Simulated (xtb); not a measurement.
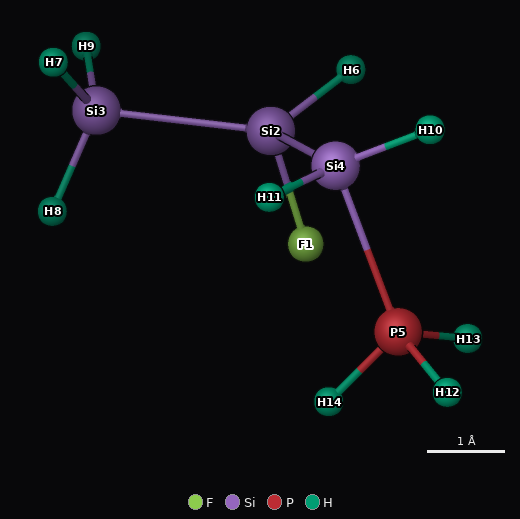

The structure as given in the input (ball-and-stick view, seen at a tilt; atoms are numbered from 1 in the order of the input).

# Energy and gradient calculation, with input and output: Si$_{3}$PH$_{9}$F (charge +1)

- system: Si$_{3}$PH$_{9}$F, charge +1, SMILES F[Si@@H]([SiH3])[SiH2][P@H3+]
- method: GFN0-xTB (xtb 6.7.1)

The geometry comes from this level: GFN2-xTB.

### The input (mol.coord)
```
$coord
     -2.471440517569     -1.022927648521     -1.036325806745  f
     -1.458868568211     -0.349542641272      1.833809128598  si
     -0.171190289630     -4.138235651273      3.774217707886  si
      1.461363006696      2.707164954355      0.227541922666  si
      0.413906713077      2.267614657767     -4.120717890098  p
     -3.599380246836      1.178981231893      2.701401289675  h
      2.177966050415     -3.537453921732      5.108553324485  h
      0.279207034913     -6.008384213248      1.789041516706  h
     -2.161922275617     -4.930881274247      5.510800427372  h
      1.274261223096      5.479714432622      0.231888292753  h
      4.159098227689      2.138111726447     -0.115424471692  h
      1.509154180387      3.642976228531     -6.050298338692  h
     -2.081665607104      2.681219014664     -4.712655701375  h
      0.669511068694     -0.108337998725     -5.141831401539  h
$end
```

Machine: 1 thread of Arm Neoverse V1, 24 GiB of memory available, shared host.

Launched with:
```bash
xtb --grad -c 1 --json --gfn 0 -- mol.coord > run.log 2> xtb.err
```

### Log
```
* xtb version 6.7.1
   ID    Z sym.   atoms
    1    9 f      1
    2   14 si     2-4
    3   15 p      5
    4    1 h      6-14

           -------------------------------------------------
          |                Calculation Setup                |
           -------------------------------------------------

          program call               : xtb --grad -c 1 --json --gfn 0 -- mol.coord
          coordinate file            : mol.coord
          omp threads                :                     1

           -------------------------------------------------
          |                 G F N 0 - x T B                 |
           -------------------------------------------------

      * Hamiltonian:
        H0-scaling (s, p, d)           2.000000    2.486800    2.270000
        zeta-weighting                 1.000000
      * Dispersion:
        s8                             2.850000
        a1                             0.800000
        a2                             4.600000
        s9                             0.000000
      * Repulsion:
        kExp                           1.500000
        rExp                           1.000000
      * Coulomb:
        alpha                          0.000000
        third order                    atomic
        anisotropic                    false
      * Polar bond correction:
        rad-shift                      0.053700
        strength                      -0.012900
        en-exp                         3.484700
        en-scale                       0.509700

          ...................................................
          :                      SETUP                      :
          :.................................................:
          :  # basis functions                  62          :
          :  # atomic orbitals                  58          :
          :  # shells                           32          :
          :  # electrons                        32          :
          :  electronic temp.          300.0000000     K    :
          :  accuracy                    1.0000000          :
          :  -> integral cutoff          0.2500000E+02      :
          :  -> integral neglect         0.1000000E-07      :
          ...................................................
  Checking positiv definite overlap ...  done.

         #    Occupation            Energy/Eh            Energy/eV
      -------------------------------------------------------------
         1        2.0000           -0.8224304             -22.3795
       ...           ...                  ...                  ...
        10        2.0000           -0.4741003             -12.9009
        11        2.0000           -0.4528148             -12.3217
        12        2.0000           -0.4463537             -12.1459
        13        2.0000           -0.4441990             -12.0873
        14        2.0000           -0.4348561             -11.8330
        15        2.0000           -0.4037563             -10.9868
        16        2.0000           -0.3650627              -9.9339 (HOMO)
        17                         -0.2791685              -7.5966 (LUMO)
        18                         -0.2738963              -7.4531
        19                         -0.2603224              -7.0837
        20                         -0.2539188              -6.9095
        21                         -0.2319621              -6.3120
       ...                                ...                  ...
        58                          1.7667351              48.0753
      -------------------------------------------------------------
                  HL-Gap            0.0858943 Eh            2.3373 eV
             Fermi-level            0.0000000 Eh            0.0000 eV

 EHT (total)                   0 d,  0 h,  0 min,  0.005 sec
 EHT setup                      ...        0 min,  0.000 sec (  1.381%)
 Coordination number            ...        0 min,  0.000 sec (  0.471%)
 EEQ model density              ...        0 min,  0.000 sec (  0.671%)
 D4 Dispersion                  ...        0 min,  0.000 sec (  2.172%)
 Integral evaluation            ...        0 min,  0.002 sec ( 29.785%)
 Cholesky factorization         ...        0 min,  0.000 sec (  1.033%)
 Zeroth order Hamiltonian       ...        0 min,  0.001 sec ( 12.720%)
 Gradient calculation           ...        0 min,  0.003 sec ( 49.897%)

         :::::::::::::::::::::::::::::::::::::::::::::::::::::
         ::                     SUMMARY                     ::
         :::::::::::::::::::::::::::::::::::::::::::::::::::::
         :: total energy             -15.122965474077 Eh    ::
         :: gradient norm              0.036224076882 Eh/a0 ::
         :: HOMO-LUMO gap              2.337302264972 eV    ::
         ::.................................................::
         :: H0 energy                -16.471871339245 Eh    ::
         :: repulsion energy           0.140999487488 Eh    ::
         :: electrostat energy         1.211767253594 Eh    ::
         :: -> Gsolv                   0.000000000000 Eh    ::
         ::    -> Gsasa                0.000000000000 Eh    ::
         ::    -> Gshift               0.000000000000 Eh    ::
         :: dispersion energy         -0.003860875914 Eh    ::
         :: short-range corr.          0.000000000000 Eh    ::
         :: add. restraining           0.000000000000 Eh    ::
         :: total charge               1.000000000000 e     ::
         :::::::::::::::::::::::::::::::::::::::::::::::::::::

           -------------------------------------------------
          |                Property Printout                |
           -------------------------------------------------

    * Orbital Energies and Occupations

         #    Occupation            Energy/Eh            Energy/eV
      -------------------------------------------------------------
         1        2.0000           -0.8224304             -22.3795
       ...           ...                  ...                  ...
         4        2.0000           -0.6080254             -16.5452
         5        2.0000           -0.5450393             -14.8313
         6        2.0000           -0.5084568             -13.8358
         7        2.0000           -0.5080438             -13.8246
         8        2.0000           -0.4774376             -12.9917
         9        2.0000           -0.4766849             -12.9713
        10        2.0000           -0.4741003             -12.9009
        11        2.0000           -0.4528148             -12.3217
        12        2.0000           -0.4463537             -12.1459
        13        2.0000           -0.4441990             -12.0873
        14        2.0000           -0.4348561             -11.8330
        15        2.0000           -0.4037563             -10.9868
        16        2.0000           -0.3650627              -9.9339 (HOMO)
        17                         -0.2791685              -7.5966 (LUMO)
        18                         -0.2738963              -7.4531
        19                         -0.2603224              -7.0837
        20                         -0.2539188              -6.9095
        21                         -0.2319621              -6.3120
        22                         -0.2276292              -6.1941
        23                         -0.2130969              -5.7987
        24                         -0.2030115              -5.5242
        25                         -0.1980187              -5.3884
        26                         -0.1526257              -4.1532
        27                         -0.1339547              -3.6451
       ...                                ...                  ...
        58                          1.7667351              48.0753
      -------------------------------------------------------------
                  HL-Gap            0.0858943 Eh            2.3373 eV
             Fermi-level            0.0000000 Eh            0.0000 eV

     #   Z          covCN         q      C6AA      α(0)
     1   9          0.711    -0.280    12.158     4.018
     2  14          3.462     0.379   145.975    22.676
     3  14          3.684     0.398   141.008    21.956
     4  14          3.645     0.351   142.938    22.126
     5  15          3.845     0.139   157.743    22.505
     6   1          0.918    -0.021     3.446     2.903
     7   1          0.918    -0.037     3.784     3.043
     8   1          0.918    -0.016     3.351     2.863
     9   1          0.919    -0.014     3.310     2.846
    10   1          0.916    -0.022     3.471     2.914
    11   1          0.916    -0.036     3.764     3.034
    12   1          0.977     0.055     2.246     2.342
    13   1          0.978     0.055     2.253     2.346
    14   1          0.978     0.049     2.330     2.385

 Mol. C6AA /au·bohr⁶  :       4530.902863
 Mol. C8AA /au·bohr⁸  :     215827.704351
 Mol. α(0) /au        :        117.956526

Wiberg/Mayer (AO) data.
largest (>0.10) Wiberg bond orders for each atom

 ---------------------------------------------------------------------------
     #   Z sym  total        # sym  WBO       # sym  WBO       # sym  WBO
 ---------------------------------------------------------------------------
     1   9      1.051 --     2      0.982
     2  14      3.929 --     1      0.982     3      0.962     4      0.910
                             6      0.843
     3  14      3.698 --     2      0.962     7      0.866     9      0.866
                             8      0.865
     4  14      3.558 --     2      0.910    11      0.859    10      0.858
                             5      0.695
     5  15      3.654 --    13      0.954    14      0.954    12      0.950
                             4      0.695
     6   1      0.938 --     2      0.843
     7   1      0.913 --     3      0.866
     8   1      0.915 --     3      0.865
     9   1      0.916 --     3      0.866
    10   1      0.921 --     4      0.858
    11   1      0.922 --     4      0.859
    12   1      0.976 --     5      0.950
    13   1      0.977 --     5      0.954
    14   1      0.977 --     5      0.954
 ---------------------------------------------------------------------------

Topologies differ in total number of bonds
Writing topology from bond orders to xtbtopo.mol

 dipole moment from electron density (au)
     X       Y       Z
   0.7167   1.4610  -0.4259  total (Debye):    4.276

           -------------------------------------------------
          | TOTAL ENERGY              -15.122965474077 Eh   |
          | GRADIENT NORM               0.036224076882 Eh/α |
          | HOMO-LUMO GAP               2.337302264972 eV   |
           -------------------------------------------------

------------------------------------------------------------------------
------------------------------------------------------------------------
 total:
 *  cpu-time:     0 d,  0 h,  0 min,  0.015 sec
 * ratio c/w:     1.000 speedup
 SCF:
 *  cpu-time:     0 d,  0 h,  0 min,  0.005 sec
 * ratio c/w:     1.000 speedup
```

### Standard error
```
normal termination of xtb
```

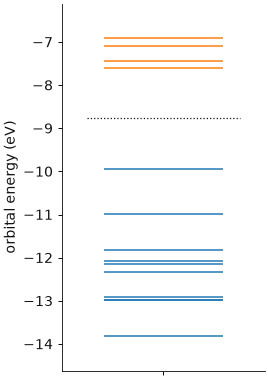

Orbital energies near the frontier; the dotted line parts filled from empty levels, and levels within 0.02 eV of each other stand side by side. Highest filled −9.93 eV, lowest empty −7.60 eV, 2.33 eV apart.

### Results in brief

| quantity | value |
| --- | --- |
| outcome | converged |
| electrons treated | 32 |
| total energy | −15.122965 hartree |
| dispersion energy | −0.003861 hartree |
| basis functions | 62 |
| largest force | 1.200 eV/Å |
| HOMO | −9.93 eV |
| LUMO | −7.60 eV |
| peak memory | 0.072 GiB |
